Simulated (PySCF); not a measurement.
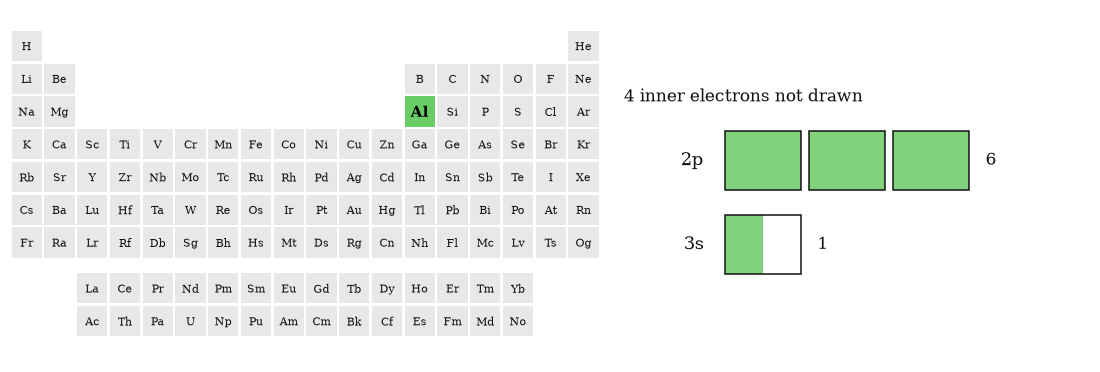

*Left, the place of aluminium in the periodic table; right, the outer shells of the nominal configuration: a box for each of the 2l + 1 orbitals, shaded by the share of the shell that is filled, with the electron count at the right.*

**Al²⁺: atomic calculation**

Al²⁺, configuration 1s2 2s2 2p6 3s1, multiplicity 2. Computed at this level: unrestricted HF, STO-3G, non-relativistic, point nucleus (PySCF).

**Input file**
```python
from pyscf import gto, scf, dft, mp, cc
import basis_set_exchange as bse
mol = gto.M(atom="Al 0 0 0", charge=2, spin=1, symmetry="D2h",
            basis=gto.basis.parse(bse.get_basis("STO-3G", elements=["Al"], fmt="nwchem", header=False)))
mf = scf.UHF(mol)
mf.irrep_nelec = {'Ag': (3, 2), 'B1u': (1, 1), 'B2u': (1, 1), 'B3u': (1, 1)}
mf.kernel()
```

The script is an equivalent of what the driver set up; the driver started from orbitals of its own, so the log can be shorter than this script's would be, and it computed the properties (radii, ⟨L²⟩, response) afterwards. It held the occupations shell by shell, which the script's counts by irreducible representation don't always enforce.

Hardware: 1 thread of Arm Neoverse N1, 45 GiB of memory available, shared host.

The run was one of a batch that the task file lists, launched with:
```bash
OMP_NUM_THREADS=1 python <driver script> TASK.json OUT
```

**Output (extracts)**
```
damping factor = 0
level_shift factor = 0
DIIS = <class 'pyscf.scf.diis.CDIIS'>
diis_start_cycle = 1
diis_space = 10
diis_damp = 0
SCF conv_tol = 1e-09
SCF conv_tol_grad = None
number electrons alpha = 6  beta = 5
cycle= 1 E= -238.279350148215  delta_E= -9.71e-10  |g|= 1.1e-05  |ddm|= 2.41e-05
converged SCF energy = -238.279350148215  <S^2> = 0.75005047  2S+1 = 2.0000505
```

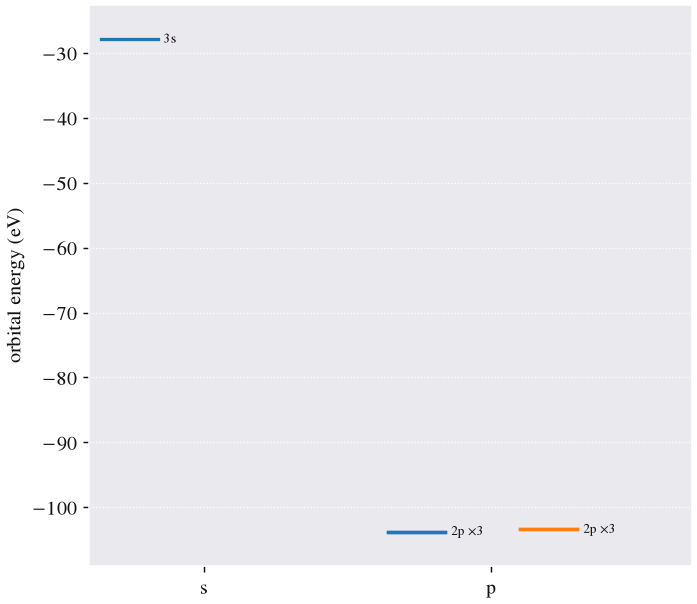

*Orbital energies of the mean field, from the top down to −103.8 eV, by angular momentum, α spin at the left of each column and β at the right; ×n counts the orbitals under one label.*

The highest filled orbital is 3s α at −27.9 eV, the lowest empty one s β at −16.3 eV.

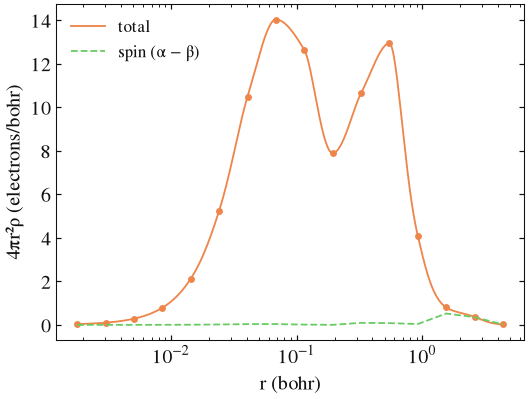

*Spherically averaged radial density 4πr²ρ of the mean field and its spin part; markers are the stored points, which are sparse, and the line is a monotone interpolation between them.*

The largest stored value is 14.0 electrons/bohr at r = 0.068 bohr. Root-mean-square radii of the shells: 1s 0.140, 2s 0.668, 2p 0.681, 3s 2.26 bohr.

**What the run reported**

- outcome: converged
- total energy: −238.279350 hartree
- kinetic energy: 233.621240 hartree
- −E/T (1 by the virial theorem at the basis-set limit): 1.0199
- ⟨S²⟩: 0.750
- SCF iterations: 1

**What is odd here**

This input holds a deliberate oddity: minimal basis. The program ran to the end. Its numbers are those of this setting; this run alone doesn't show how far the oddity moves them.

The PySCF run behind this needed 0.05 s (wall time) on one thread of Arm Neoverse N1. The machine was shared, so the time is rough. Work shared with other runs, such as the integrals, isn't counted.
